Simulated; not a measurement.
# LiY (built on the sites of a database entry of LiIn), mode at q = (0.25, -0.5, -0.25) of 49.7i cm⁻¹, pattern of space group no. 121: energy from the parent against largest atomic shift, fitted and tested on a withheld row

System: LiY (built on the sites of a database entry of LiIn), mode at q = (0.25, -0.5, -0.25) of 49.7i cm⁻¹, pattern of space group no. 121, 8 Li and 8 Y in the cell. Cell as run: a = 7.388, b = 7.388, c = 9.048 Å, angles 65.9, 65.9, 90.0°, 16 atoms. From the study “What LiY (built on the sites of a database entry of LiIn) distorts into”.

Method: DFT PBEsol, scalar-relativistic, plane waves, PAW. Settings shared by all rows: cutoff 420 eV, Methfessel-Paxton occupations, smearing width 0.2 eV. Each path keeps the symmetry of its pattern, so a lower phase may lie along a pattern not tried. The starting cell was built on a prototype and not taken from a measurement, so the phase need not exist.

The table, with one value held back:

```
largest atomic shift (Å)  energy from the parent (meV/atom)
                       0                               0.00
                    0.04                              -0.16
                    0.08                              -0.64
                    0.14                                  ?
                    0.22                              -4.52
                    0.32                              -8.70
                    0.45                             -14.14
                     0.6                             -17.15
```

What energy from the parent should the row at largest atomic shift = 0.14 Å hold? Fit a suitable law to the other rows.

**Law.** Measured from the parent, where it is zero, the energy is expanded in even powers of the amplitude, as for a mode whose two signs are alike. In symbols, E = c2 u² + c4 u⁴ + c6 u⁶, with energy from the parent in meV/atom.

**Fit.** Least squares on 6 rows gives c2 = -101.218, c4 = 162.937 and c6 = -39.1846.

```
largest atomic shift (Å)  computed      fit  computed − fit
                    0.04     -0.16   -0.162           0.002
                    0.08     -0.64   -0.641           0.001
                    0.22     -4.52   -4.522           0.002
                    0.32     -8.70   -8.698          -0.002
                    0.45    -14.14  -14.141           0.001
                     0.6    -17.15  -17.150           0.000
```

The quadratic term is negative, so the parent is unstable along this mode; the fit's minimum lies at u = 0.597 Å, 17.2 meV/atom down.

**Prediction.** At largest atomic shift = 0.14 Å the law predicts -1.922 meV/atom. The computed value is -1.91 meV/atom, 0.012 above the prediction. The row lies between fitted rows, so this is an interpolation. The miss is 9 times the rms residual of the fit, 0.001.

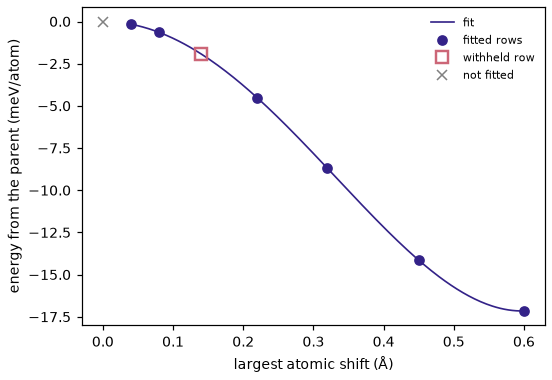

The rows, the fitted law and the withheld row.

Measured cost of this study's runs, whether or not they are used above (LiY, cutoff 420 eV), all on 4 threads of Arm Neoverse V1, shared host:

| run | level | atoms | k-mesh | q-mesh | runs | wall time |
| --- | --- | --- | --- | --- | --- | --- |
| SCF | PBEsol | 4 | 4×4×4 | – | 1 | 1 s |
| cell relaxation | PBEsol | 4 | 10×10×10 | – | 2 | 3.1 to 7.8 s each |
| cell relaxation | PBEsol, spin-orbit | 4 | 10×10×10 | – | 1 | 11 s |
| cell relaxation | PBEsol | 4 | 12×12×12 | – | 1 | 6.1 s |
| DFPT phonons | PBEsol | 4 | 12×12×12 | – | 1 | 27 s |
| DFPT phonons | PBEsol | 4 | 12×12×12 | 4×4×4 | 1 | 14 min |
| SCF | PBEsol | 8 | 8×8×6 | – | 25 | 6 to 48 s each |
| cell relaxation | PBEsol | 8 | 8×8×6 | – | 5 | 22 s to 3.1 min each |
| DFPT phonons | PBEsol | 8 | 8×8×6 | – | 2 | 4 to 4.1 min each |
| cell relaxation | PBEsol | 8 | 6×8×6 | – | 1 | 22 s |
| DFPT phonons | PBEsol | 8 | 6×8×6 | – | 1 | 2.8 min |
| SCF | PBEsol | 16 | 6×6×6 | – | 16 | 15 to 28 s each |
| cell relaxation | PBEsol | 16 | 6×6×6 | – | 1 | 2.7 min |

[Logs are printed without paths, hosts, clocks, repeated set-up lines and the standing remarks that a program may print on its own settings, such as how far it seeks lower states.]

[Hosts, paths, dates, database ids (printed as entryN), source tags and the programs' standing remarks are cut or masked in the printed files.]
